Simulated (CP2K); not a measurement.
**HF/STO-3G run of C3H3N (Z-propargylimine)**

What is the energy change on altering one bond length of C3H3N (Z-propargylimine) at HF/STO-3G? 

Program for the calculation: CP2K 2026.2.

3 further runs of the same task are left out: 3 that didn't finish.

### 1 The molecule

C3H3N has 7 atoms, charge 0, and is taken as a singlet. As SMILES, `[H]/N=C\C#C`. The coordinates come from a PBE0-D4/def2-TZVP relaxation.

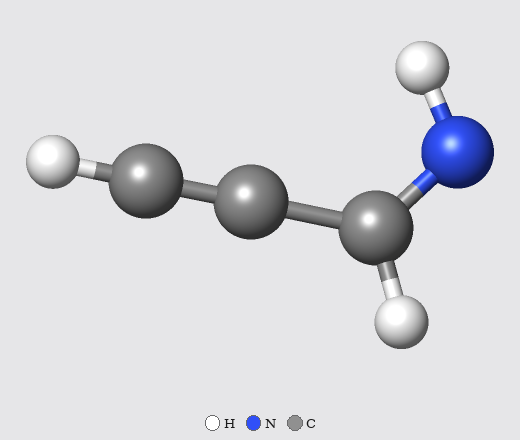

The structure, seen from a chosen angle (hydrogen white, nitrogen blue, carbon grey).

### 2 The energy at HF/STO-3G

Contents of run.inp:

```
&GLOBAL
  PROJECT_NAME run
  RUN_TYPE ENERGY
  PRINT_LEVEL MEDIUM
&END

&FORCE_EVAL
  METHOD QUICKSTEP
  &DFT
    BASIS_SET_FILE_NAME ./sto_3g.basis
    POTENTIAL_FILE_NAME POTENTIAL
    CHARGE 0
    MULTIPLICITY 1
    &QS
      METHOD GAPW
      EPS_DEFAULT 1.0E-10
    &END
    &MGRID
      CUTOFF 280
      REL_CUTOFF 50
      NGRIDS 4
    &END
    ! isolated system
    &POISSON
      PERIODIC NONE
      POISSON_SOLVER MULTIPOLE
    &END
    &SCF
      SCF_GUESS ATOMIC
      EPS_SCF 1.0E-06
      MAX_SCF 50
      &OT ON
        MINIMIZER DIIS
        PRECONDITIONER FULL_ALL
      &END
      &OUTER_SCF
        EPS_SCF 1.0E-06
        MAX_SCF 5
      &END
    &END
    &XC
      &XC_FUNCTIONAL NONE
      &END
      &HF
        FRACTION 1
        &SCREENING
          EPS_SCHWARZ 1.0E-10
          SCREEN_ON_INITIAL_P F
        &END
        &INTERACTION_POTENTIAL
          POTENTIAL_TYPE COULOMB
        &END
        &MEMORY
          MAX_MEMORY 1050
        &END
      &END
    &END
    ! extra output
    &PRINT
      &MOMENTS
        PERIODIC F
        REFERENCE COM
        MAX_MOMENT 1
      &END
      &MO_CUBES
        NLUMO 3
        NHOMO -1
        WRITE_CUBE F
      &END
      &LOWDIN ON
      &END
      &HIRSHFELD OFF
      &END
      &MO_MOLDEN ON
        NDIGITS 8
        NLUMO 3
      &END
    &END
  &END
  ! structure
  &SUBSYS
    ! vacuum box
    &CELL
      ABC [angstrom] 9.3 10.4 10.5
      PERIODIC NONE
    &END
    &COORD
      H      0.042980    -1.921630     0.276790
      N      0.571870    -1.414880     0.988450
      C      0.520410    -0.165300     0.774280
      C     -0.170650     0.476280    -0.301020
      C     -0.748370     1.024920    -1.201350
      H      1.046470     0.497080     1.464630
      H     -1.262700     1.503530    -2.001770
    &END
    &TOPOLOGY
      &CENTER_COORDINATES
      &END
    &END
    &KIND H
      BASIS_SET STO-3G
      POTENTIAL ALL
      LEBEDEV_GRID 194
      RADIAL_GRID 100
    &END
    &KIND N
      BASIS_SET STO-3G
      POTENTIAL ALL
      LEBEDEV_GRID 194
      RADIAL_GRID 100
    &END
    &KIND C
      BASIS_SET STO-3G
      POTENTIAL ALL
      LEBEDEV_GRID 194
      RADIAL_GRID 100
    &END
  &END
&END
```

Run with:

```console
$ OMP_NUM_THREADS=1 cp2k.psmp run.inp > run.out
```

Output (excerpt; [...] marks lines left out):

```text
CP2K| version string:                                       CP2K version 2026.2
[...]
 GLOBAL| Method name                                                        CP2K
[...]
 GLOBAL| Run type                                                         ENERGY
[...]
 DFT| Spin restricted Kohn-Sham (RKS) calculation                            RKS
 DFT| Multiplicity                                                             1
[...]
 DFT| Charge                                                                   0
[...]
 QS| Method:                                                                GAPW
[...]
 QS| Density cutoff [a.u.]:                                                140.0
[...]
 QS| Relative density cutoff [a.u.]:                                        25.0
[...]
                             - Atoms:                                          7
[...]
                             - Spherical basis functions:                     23
[...]
 Number of electrons:                                                         28
[...]
     1 OT DIIS     0.15E+00    0.5     0.70337296      -155.1498886736 -1.55E+02
[...]
     6 OT DIIS     0.15E+00    0.2     0.00000054      -167.5527931614 -3.44E-10
  *** SCF run converged in     6 steps ***
[...]
  Overlap energy of the core charge distribution:               0.00007060548570
  Self energy of the core charge distribution:               -139.36923847694641
  Core Hamiltonian energy:                                    -26.07397930939980
  Hartree energy:                                              55.49894870385068
  Exchange-correlation energy:                                  0.00000000000000
  Hartree-Fock Exchange energy:                               -23.22466810960787
[...]
                     Mulliken Population Analysis
 #  Atom  Element  Kind  Atomic population                           Net charge
       1     H        1          0.831701                              0.168299
       2     N        2          7.276322                             -0.276322
       3     C        3          5.941449                              0.058551
       4     C        3          6.056187                             -0.056187
       5     C        3          6.097966                             -0.097966
       6     H        1          0.911020                              0.088980
       7     H        1          0.885356                              0.114644
 # Total charge                             28.000000                  0.000000
[...]
  Dipole moment [Debye]
    X= -0.9274473E+00 Y=  0.9512034E+00 Z= -0.1452621E+01  Total=      1.9685154
[...]
 HOMO - LUMO gap [eV] :   15.165130
 ENERGY| Total FORCE_EVAL ( QS ) energy [hartree]           -167.552793161439411
[...]
```

Wall time 16 s (1 thread of Arm Neoverse V1, shared host); peak memory 0.52 GiB.

### 3 The distorted shape

Contents of gas.inp:

```
&global
  project gas
  run_type ENERGY
  print_level MEDIUM
&end global

&force_eval
  method QS
  &dft
    basis_set_file_name ./sto_3g.basis
    potential_file_name POTENTIAL
    &qs
      method GAPW
      eps_default 1.0E-10
    &end qs
    &mgrid
      cutoff 280
      rel_cutoff 50
      ngrids 4
    &end mgrid
    &poisson
      periodic NONE
      poisson_solver MULTIPOLE
    &end poisson
    &scf
      scf_guess ATOMIC
      eps_scf 1.0E-07
      max_scf 80
      added_mos 10
      &diagonalization
        algorithm STANDARD
      &end diagonalization
      &mixing
        method DIRECT_P_MIXING
        alpha 0.4
      &end mixing
    &end scf
    &xc
      &xc_functional NONE
      &end xc_functional
      &hf
        fraction 1
        &screening
          eps_schwarz 1.0E-10
        &end screening
        &memory
          max_memory 1050
        &end memory
      &end hf
    &end xc
    &print
      &moments
        periodic F
        reference COM
        max_moment 1
      &end moments
      &mo ON
        energies T
        occupation_numbers T
        ndigits 6
        &each
          qs_scf 0
        &end each
        add_last NUMERIC
      &end mo
      &lowdin ON
      &end lowdin
      &hirshfeld OFF
      &end hirshfeld
    &end print
  &end dft
  &subsys
    &cell
      abc 9.9 10.4 11.3
      periodic NONE
    &end cell
    &coord
      H      4.785460     3.487420     5.781151
      N      5.314350     3.994170     6.492811
      C      5.262890     5.243750     6.278641
      C      4.571830     5.885330     5.203341
      C      3.994110     6.433970     4.303011
      H      6.420220     6.700984     7.797409
      H      3.479780     6.912580     3.502591
    &end coord
    &kind H
      basis_set STO-3G
      potential ALL
      lebedev_grid 194
      radial_grid 100
    &end kind
    &kind N
      basis_set STO-3G
      potential ALL
      lebedev_grid 194
      radial_grid 100
    &end kind
    &kind C
      basis_set STO-3G
      potential ALL
      lebedev_grid 194
      radial_grid 100
    &end kind
  &end subsys
&end force_eval
```

Run with:

```console
$ OMP_NUM_THREADS=1 cp2k.psmp gas.inp > gas.out
```

Output (excerpt; [...] marks lines left out):

```text
CP2K| version string:                                       CP2K version 2026.2
[...]
 GLOBAL| Method name                                                        CP2K
[...]
 GLOBAL| Run type                                                         ENERGY
[...]
 *** WARNING in qs_environment.F:2210 :: More added MOs requested than     ***
 *** available. The full set of unoccupied MOs will be used. Use           ***
 *** 'ADDED_MOS -1' to always use all available MOs and to get rid of this ***
[...]
 DFT| Spin restricted Kohn-Sham (RKS) calculation                            RKS
 DFT| Multiplicity                                                             1
[...]
 DFT| Charge                                                                   0
[...]
 QS| Method:                                                                GAPW
[...]
 QS| Density cutoff [a.u.]:                                                140.0
[...]
 QS| Relative density cutoff [a.u.]:                                        25.0
[...]
                             - Atoms:                                          7
[...]
                             - Spherical basis functions:                     23
[...]
 Number of electrons:                                                         28
[...]
     1 P_Mix/Diag. 0.40E+00    0.5     1.21600488      -167.3489446156 -1.67E+02
[...]
    27 DIIS/Diag.  0.14E-06    0.3     0.00000007      -167.2452198185  2.84E-14
  *** SCF run converged in    27 steps ***
[...]
  Overlap energy of the core charge distribution:               0.00006976820181
  Self energy of the core charge distribution:               -139.36923847694641
  Core Hamiltonian energy:                                    -26.08670377465189
  Hartree energy:                                              55.60303896520085
  Exchange-correlation energy:                                  0.00000000000000
  Hartree-Fock Exchange energy:                               -23.01137452721939
[...]
  Dipole moment [Debye]
    X= -0.1215906E+01 Y=  0.8477513E+00 Z= -0.1859270E+01  Total=      2.3778128
 ENERGY| Total FORCE_EVAL ( QS ) energy [hartree]           -167.245219818543603
[...]
```

Wall time 8.4 s (1 thread of Arm Neoverse V1, shared host); peak memory 0.57 GiB.

### 4 Results

Level: HF/STO-3G.

| quantity | value |
| --- | --- |
| first shape: total energy | -167.55279 Eh |
| first shape: dipole moment | 1.97 D |
| first shape: HOMO energy | -8.85 eV |
| first shape: LUMO energy | 6.32 eV |
| first shape: HOMO–LUMO gap | 15.17 eV |
| distorted shape: total energy | -167.24522 Eh |
| distorted shape: dipole moment | 2.38 D |
| distorted shape: HOMO energy | -6.31 eV |
| distorted shape: LUMO energy | 2.43 eV |
| distorted shape: HOMO–LUMO gap | 8.74 eV |
| energy change with the C3–H6 bond stretched from 1.092 to 2.402 Å | 8.369 eV |

**Reading.** One bond (distorted shape) is far stretched, which a spin-restricted single reference describes badly; a broken-symmetry solution may lie lower. With the C3–H6 bond stretched from 1.092 to 2.402 Å the energy rises by 8.37 eV (193 kcal/mol). The first shape isn't relaxed at this level, so the change isn't measured from a minimum. A restricted reference can't describe the breaking bond well at this length. The minimal basis adds a large error of its own.
